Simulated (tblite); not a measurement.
# C4H13NP2Si: the cost of one run

The runs use tblite 0.8.0 and PySCF 2.14.0, with density-fitted response routines of our own; the level of theory stands in each step. All values are computed, except where a source is named. Atoms count from 0, in the outputs and in this text.

### 1 The molecule as given

21 atoms, charge 0, multiplicity 1; geometry from: force field or distance geometry start.

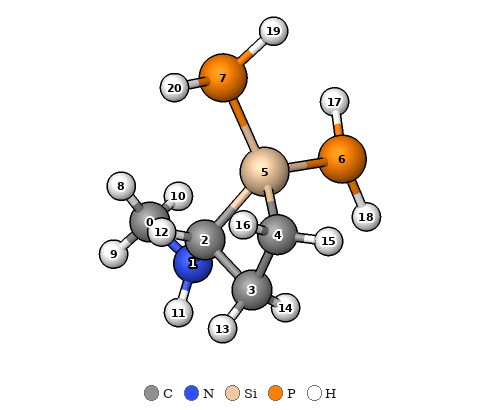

The starting geometry (carbon grey, nitrogen blue, silicon light orange, phosphorus orange, hydrogen white), atoms numbered; sticks join atoms by distance.

### 2 Geometry optimisation with GFN2-xTB

The job: settings as JSON, then the geometry in Å.

```
{"job": {"kind": "relax", "xc": "GFN2-xTB", "basis": "xTB"}, "charge": 0, "multiplicity": 1}
C     -1.828900     1.274200     1.246900
N     -1.642500     0.675300    -0.042700
C     -0.742800    -0.458000    -0.052900
C     -0.671500    -0.948000    -1.507500
C      0.717900    -1.461600    -1.217200
Si     1.065800    -0.104500    -0.002200
P      1.793800     1.777300    -0.786900
P      2.113900    -0.758100     1.815400
H     -1.491700     0.640300     2.088900
H     -2.926600     1.504800     1.399600
H     -1.328800     2.257400     1.279700
H     -2.522500     0.393700    -0.521200
H     -0.986100    -1.302900     0.610800
H     -1.444600    -1.742400    -1.678600
H     -0.735300    -0.063900    -2.149700
H      1.370700    -1.494200    -2.094100
H      0.675500    -2.419700    -0.682000
H      2.276600     2.675700     0.214800
H      1.071200     2.356900    -1.862500
H      3.558200    -0.722600     1.675000
H      1.668700    -2.062600     2.265800
```

Started as:

```sh
$ OMP_NUM_THREADS=1 python probes_run.py task.json out
```

One launch serves the whole session: the jobs run in the order shown.

**Question.** How long does this first job take on 1 thread of Arm Neoverse N1, shared host, and how much memory does it need?

About 3.5 s, with a peak of 0.18 GiB.
